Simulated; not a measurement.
The system is ScTaB4 (TaScB4, AlB2-type layers in turn), space group P6/mmm.

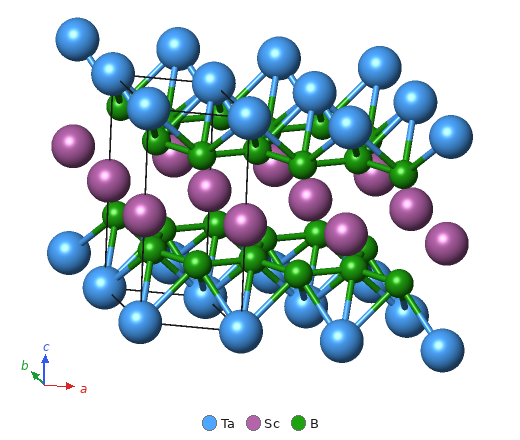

The structure (tantalum blue, scandium purple, boron green). 3×2×1 cells are drawn. Some periodic images of atoms are drawn too.

It takes space group P6/mmm (No. 191, hexagonal). Conventional cell: a = 3.090 Å, b = 3.090 Å, c = 6.884 Å, α = 90.00°, β = 90.00°, γ = 120.00°. Ta has 12 B at 2.45 Å nearest. Nearest to Sc lie 12 B at 2.50 Å. Nearest to B lie 3 B at 1.78 Å and 3 Ta at 2.45 Å and 3 Sc at 2.50 Å. Farther neighbours are not listed.

```
Ta Sc B
1.0
     3.09018    0.00000    0.00000
    -1.54509    2.67618    0.00000
     0.00000    0.00000    6.88425
Ta Sc B
1 1 4
Cartesian
  0.0000 0.0000 0.0000
  0.0000 0.0000 3.4421
  0.0000 1.7841 1.6843
  1.5451 0.8921 1.6843
  0.0000 1.7841 5.1999
  1.5451 0.8921 5.1999
```

Level of theory: DFT PBE, scalar-relativistic, plane waves, PAW. Settings: cutoff 420 eV, 9×9×3 k-mesh, Methfessel-Paxton occupations, smearing width 0.2 eV, 24×24×8 scattering mesh, 3×3×1 q-mesh. The q mesh has one point along an axis, so branches along it are rough. The resistivity is not converged: the component that moves most changes by 134 % between the two finest meshes at 300 K. No spin–orbit coupling, which matters for Ta. The structure is a hand-built model.

The structure was built from a prototype and need not be the compound's stable phase.

What does the calculation give for the Eliashberg function α²F against phonon energy?

λ = 2∫α²F(ω)/ω dω weights soft modes most: the lower half of the spectrum holds 26 % of the area but 52 % of λ. The coupling constant from the curve is λ = 0.17; modes below 41.3 meV give half. Distinct peaks of the Eliashberg function α²F (α²F) stand at 21.3, 65.4, 72.6, 74.2 and 99.9 meV; the one at 99.9 meV is strongest.

The Eliashberg function α²F has structure finer than the step of the table below, so its rows give means over 10 meV, whole bins alone (the curve runs from 0.401 to 102 meV). Peaks (meV: height): α²F 21.3: 0.230, 65.4: 0.320, 72.6: 0.110, 99.9: 0.356; Ta 21.3: 0.227; Sc 36.5: 0.0574, 41.3: 0.0493; B 65.4: 0.313, 72.6: 0.110, 74.2: 0.0949, 99.9: 0.356.

Table of Eliashberg function α²F by phonon energy; means over each step:

```csv
phonon energy (meV),α²F,Ta,Sc,B
10,0.00260,0.00215,1.9e-4,2.7e-4
20,0.0602,0.0590,4.2e-4,7.6e-4
30,0.0141,9.2e-4,0.0120,0.00120
40,0.0332,1.7e-4,0.0319,0.00110
50,0.00389,1.0e-4,9.7e-6,0.00378
60,0.0726,9.0e-4,0.00297,0.0687
70,0.0968,2.1e-4,0.00102,0.0956
80,0.0154,0,1.0e-4,0.0154
90,0.0209,0,6.0e-5,0.0208
```

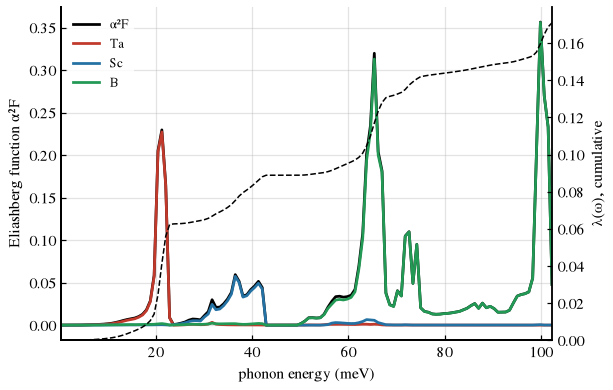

Eliashberg function α²F against phonon energy. The dashed line is the running λ.

Measured cost: 2.8 min on 4 threads of Arm Neoverse V1, shared host (DFPT phonons and electron-phonon coupling, PBE, ScTaB4, 6 atoms, k-mesh 9×9×3, cutoff 420 eV, q-mesh 3×3×1, dense mesh 24×24×8).

[Logs are printed without paths, hosts, clocks, repeated set-up lines and the standing remarks that a program may print on its own settings, such as how far it seeks lower states.]

[Hosts, paths, dates, database ids (printed as entryN), source tags and the programs' standing remarks are cut or masked in the printed files.]
